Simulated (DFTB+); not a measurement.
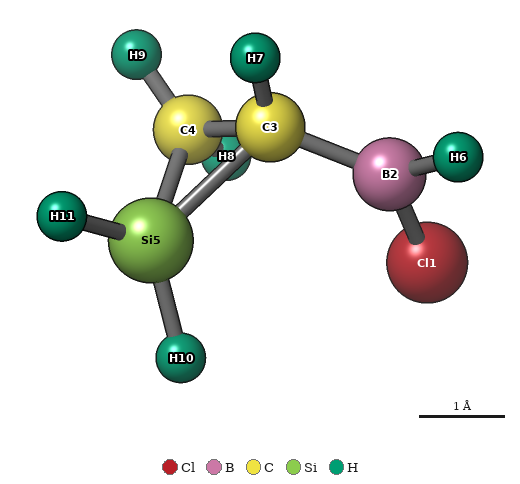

Fig. 1: The starting structure (ball-and-stick view, seen at a tilt; atoms are numbered from 1 in the order of the input). Bond lengths as drawn: B–C 1.51 Å, B–Cl 1.72 Å, B–H 1.17 Å, C–C 1.54 Å, C–H 1.08 Å, C–Si 1.86 to 1.94 Å and H–Si 1.45 Å.

Geometry relaxation of C₂H₆BClSi

The run: geometry relaxation of C₂H₆BClSi, SMILES ClBC1C[SiH2]1. Method and program: GFN2-xTB, R-SCC, dispersion built in (DFTB+ 25.1).

The geometry comes from this level: GFN2-xTB.

### The input (dftb_in.hsd)
```
# GFN2-XTB geometry optimisation
Geometry = xyzFormat {
  <<< "geo.xyz"
}

Driver = GeometryOptimisation {
  Optimiser = FIRE {}
  MaxSteps = 100
  Convergence = {
    GradElem = 0.001
  }
  AppendGeometries = Yes
}

Hamiltonian = xTB {
  Method = "GFN2-xTB"
}

Analysis = {
  PrintForces = Yes
}

Options = {
  WriteResultsTag = Yes
}

InputVersion = 25.1
```

### File geo.xyz
```
11

Cl    -2.479000     0.541160    -0.266390
B     -1.198580     0.792500     0.860520
C      0.100510     0.030620     0.701080
C      0.239950    -1.207350    -0.203950
Si     1.007490     0.295870    -0.997130
H     -1.370350     1.598880     1.697100
H      0.786750     0.038630     1.540920
H     -0.693950    -1.584870    -0.598720
H      0.856580    -2.000230     0.197260
H      0.306730     1.005720    -2.048480
H      2.443860     0.489080    -0.882190
```

Hardware: 1 thread of AMD EPYC (Zen 5), 32 GiB of memory available, shared host.

Run as:
```bash
dftb+ > dftb.out
```

### Log
```
|  DFTB+ development version (commit: a23bfb2)

Reading input file 'dftb_in.hsd'
Parser version: 14

--------------------------------------------------------------------------------

Processed input in HSD format written to 'dftb_pin.hsd'

Starting initialization...
--------------------------------------------------------------------------------
OpenMP threads:              1
Chosen random seed:          9290266
Current stacksize:           unlimited
Mode:                        Geometry optimisation relaxation
Self consistent charges:     Yes
SCC-tolerance:                 0.100000E-04
Max. scc iterations:                    100
Shell resolved Hubbard:      Yes
Spin polarisation:           No
Nr. of up electrons:            14.000000
Nr. of down electrons:          14.000000
Periodic boundaries:         No
Electronic solver:           Relatively robust
Mixer:                       Broyden mixer
Mixing parameter:                  0.200000
Nr. of chrg. vec. in memory:            100
Max. SCC-cycles:                        100
Max. nr. of geometry steps:             100
tblite library version:      0.3.0
-> parametrization:          GFN2-xTB
-> repulsion:                Yes
-> dispersion:               Yes
-> halogen bonding:          No
-> electrostatics:           Yes
   -> isotropic:             Yes
   -> anisotropic:           Yes
   -> third-order:           Yes
Electronic temperature:              0.950045E-03 H      0.258520E-01 eV
Initial charges:             Set automatically (system chrg:   0.000E+00)
Included shells:            Cl:  s, p, d
                             B:  s, p
                             C:  s, p
                            Si:  s, p, d
                             H:  s
Extra options:
                             Mulliken analysis
                             Force calculation
Force type                   original

--------------------------------------------------------------------------------

***  Geometry step: 0

 iSCC Total electronic   Diff electronic      SCC error
    1   -0.14712019E+02    0.00000000E+00    0.13889133E+01
    2   -0.14942364E+02   -0.14712019E+02    0.10391177E+01
    3   -0.14970143E+02   -0.23034497E+00    0.56803397E+00
    4   -0.14970318E+02   -0.27779357E-01    0.34830674E+00
    5   -0.14972729E+02   -0.17546975E-03    0.18190063E+00
    6   -0.14972511E+02   -0.24102557E-02    0.12068413E+00
    7   -0.14972123E+02    0.21721329E-03    0.98037529E-01
    8   -0.14973630E+02    0.38866608E-03    0.61485543E-01
    9   -0.14975850E+02   -0.15072959E-02    0.33405607E-01
   10   -0.14976131E+02   -0.22203488E-02    0.11995225E-01
   11   -0.14976199E+02   -0.28113682E-03    0.90601164E-02
   12   -0.14976302E+02   -0.67833273E-04    0.27647749E-02
   13   -0.14976294E+02   -0.10289137E-03    0.26312698E-02
   14   -0.14976330E+02    0.83287392E-05    0.97087741E-03
   15   -0.14976326E+02   -0.35781208E-04    0.41929974E-03
   16   -0.14976324E+02    0.34247109E-05    0.24491309E-03
   17   -0.14976325E+02    0.24885151E-05    0.15899313E-03
   18   -0.14976326E+02   -0.10012095E-05    0.73723560E-04
   19   -0.14976326E+02   -0.82757542E-06    0.39249188E-04
   20   -0.14976325E+02   -0.34855730E-06    0.35717691E-04
   21   -0.14976325E+02    0.86579638E-06    0.19789917E-04
   22   -0.14976325E+02   -0.13920224E-06    0.78854981E-05

Total Energy:                      -14.8368369827 H         -403.7309 eV
Extrapolated to 0K:                -14.8368369827 H         -403.7309 eV
Total Mermin free energy:          -14.8368369827 H         -403.7309 eV
Force related energy:              -14.8368369827 H         -403.7309 eV

total energy  -1.4836837E+01 H       energy change -1.4836837E+01 H
gradient norm  1.7866915E-04 H/a0    max. gradient  8.9892051E-05 H/a0
step length    0.0000000E+00 a0      max. step      0.0000000E+00 a0

Geometry converged

--------------------------------------------------------------------------------
--------------------------------------------------------------------------------
SCC                                    +       0.01 ( 80.3%)       0.03 ( 93.9%)
--------------------------------------------------------------------------------
Missing                                +       0.00 ( 19.7%)       0.00 (  6.1%)
Total                                  =       0.01 (100.0%)       0.03 (100.0%)
--------------------------------------------------------------------------------
```

### File detailed.out
```
Fermi distribution function

Geometry optimization step: 0

********************************************************************************
 iSCC Total electronic   Diff electronic      SCC error
   22   -0.14976325E+02   -0.13920224E-06    0.78854981E-05
********************************************************************************

 Total charge:    -0.00000000

 Atomic gross charges (e)
 Atom           Charge
    1      -0.29408761
    2       0.29871145
    3      -0.18718498
    4      -0.14296563
    5       0.44808754
    6      -0.10690712
    7       0.01380533
    8       0.04696699
    9       0.03855020
   10      -0.05244127
   11      -0.06253490

Nr. of electrons (up):     28.00000000
Atom populations (up)
 Atom       Population
    1       7.29408761
    2       2.70128855
    3       4.18718498
    4       4.14296563
    5       3.55191246
    6       1.10690712
    7       0.98619467
    8       0.95303301
    9       0.96144980
   10       1.05244127
   11       1.06253490

l-shell populations (up)
 Atom Sh.   l       Population
    1   1   0       1.96622165
    1   2   1       5.32998735
    1   3   2      -0.00212138
    2   1   0       0.88224478
    2   2   1       1.81904376
    3   1   0       1.08852101
    3   2   1       3.09866397
    4   1   0       1.04990844
    4   2   1       3.09305719
    5   1   0       1.40826326
    5   2   1       1.99046218
    5   3   2       0.15318702
    6   1   0       1.10690712
    7   1   0       0.98619467
    8   1   0       0.95303301
    9   1   0       0.96144980
   10   1   0       1.05244127
   11   1   0       1.06253490

Orbital populations (up)
 Atom Sh.   l   m       Population  Label
    1   1   0   0       1.96622165  s
    1   2   1  -1       1.89134477  p_y
    1   2   1   0       1.72568335  p_z
    1   2   1   1       1.71295923  p_x
    1   3   2  -2      -0.00005743  d_xy
    1   3   2  -1      -0.00165862  d_yz
    1   3   2   0       0.00052552  d_z2
    1   3   2   1      -0.00037140  d_xz
    1   3   2   2      -0.00055946  d_x2-y2
    2   1   0   0       0.88224478  s
    2   2   1  -1       0.62945531  p_y
    2   2   1   0       0.57063543  p_z
    2   2   1   1       0.61895303  p_x
    3   1   0   0       1.08852101  s
    3   2   1  -1       1.08365013  p_y
    3   2   1   0       0.94372282  p_z
    3   2   1   1       1.07129102  p_x
    4   1   0   0       1.04990844  s
    4   2   1  -1       0.92588537  p_y
    4   2   1   0       1.11843910  p_z
    4   2   1   1       1.04873272  p_x
    5   1   0   0       1.40826326  s
    5   2   1  -1       0.78916745  p_y
    5   2   1   0       0.60976616  p_z
    5   2   1   1       0.59152857  p_x
    5   3   2  -2       0.04344465  d_xy
    5   3   2  -1       0.00678301  d_yz
    5   3   2   0       0.02237402  d_z2
    5   3   2   1       0.05785745  d_xz
    5   3   2   2       0.02272788  d_x2-y2
    6   1   0   0       1.10690712  s
    7   1   0   0       0.98619467  s
    8   1   0   0       0.95303301  s
    9   1   0   0       0.96144980  s
   10   1   0   0       1.05244127  s
   11   1   0   0       1.06253490  s

Fermi level:                        -0.3011182493 H           -8.1938 eV
Band energy:                       -14.6047335109 H         -397.4150 eV
TS:                                  0.0000000000 H            0.0000 eV
Band free energy (E-TS):           -14.6047335109 H         -397.4150 eV
Extrapolated E(0K):                -14.6047335109 H         -397.4150 eV
Input / Output electrons (q):     28.0000000000     28.0000000000

Energy H0:                         -15.0254825331 H         -408.8642 eV
Energy SCC:                          0.0491571749 H            1.3376 eV
Total Electronic energy:           -14.9763253582 H         -407.5265 eV
Repulsive energy:                    0.1468941600 H            3.9972 eV
Total energy:                      -14.8368369827 H         -403.7309 eV
Extrapolated to 0:                 -14.8368369827 H         -403.7309 eV
Total Mermin free energy:          -14.8368369827 H         -403.7309 eV
Force related energy:              -14.8368369827 H         -403.7309 eV

Non-constrained calculation

SCC converged

Full geometry written in geo_end.{xyz|gen}

Total Forces
    1     -0.000042601306     -0.000002622218     -0.000051665208
    2      0.000045201166     -0.000014504283      0.000089892051
    3     -0.000038416058     -0.000054604773      0.000003430782
    4     -0.000026875242      0.000058448951      0.000034649990
    5      0.000027074383      0.000034158538     -0.000057989445
    6      0.000017777460      0.000003076147     -0.000034305621
    7     -0.000001649079     -0.000004541679      0.000004007689
    8      0.000001546888     -0.000008778276      0.000004915564
    9      0.000016983419     -0.000000223919      0.000002409498
   10      0.000001047915     -0.000002583880      0.000000461540
   11     -0.000000089548     -0.000007824608      0.000004193159

Maximal derivative component:        0.898921E-04 au

Dipole moment:    1.23889071   -0.02717468   -0.21099550 au
Dipole moment:    3.14894635   -0.06907116   -0.53629710 Debye

Geometry converged
```

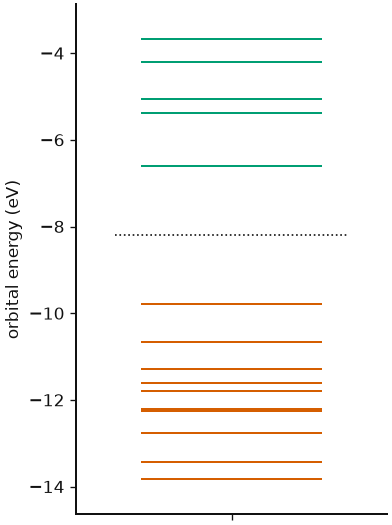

Fig. 2: Orbital energies near the frontier; the dotted line parts filled from empty levels, and levels within 0.02 eV of each other stand side by side. Highest filled −9.79 eV, lowest empty −6.60 eV, 3.19 eV apart.

### Key numbers

| quantity | value |
| --- | --- |
| outcome | converged |
| Mermin free energy | −14.836837 hartree |
| basis functions | 36 |
| largest force | 0.005 eV/Å |
| HOMO | −9.79 eV |
| LUMO | −6.60 eV |
| dipole moment | 3.20 D |
| peak memory | 0.073 GiB |

### Notes

Settings chosen away from the usual ones: optimiser.

The DFTB+ run behind this (11 atoms in its input) took 0.06 s of wall time on one thread of AMD EPYC 9R45 (Zen 5). The machine was shared with other jobs.
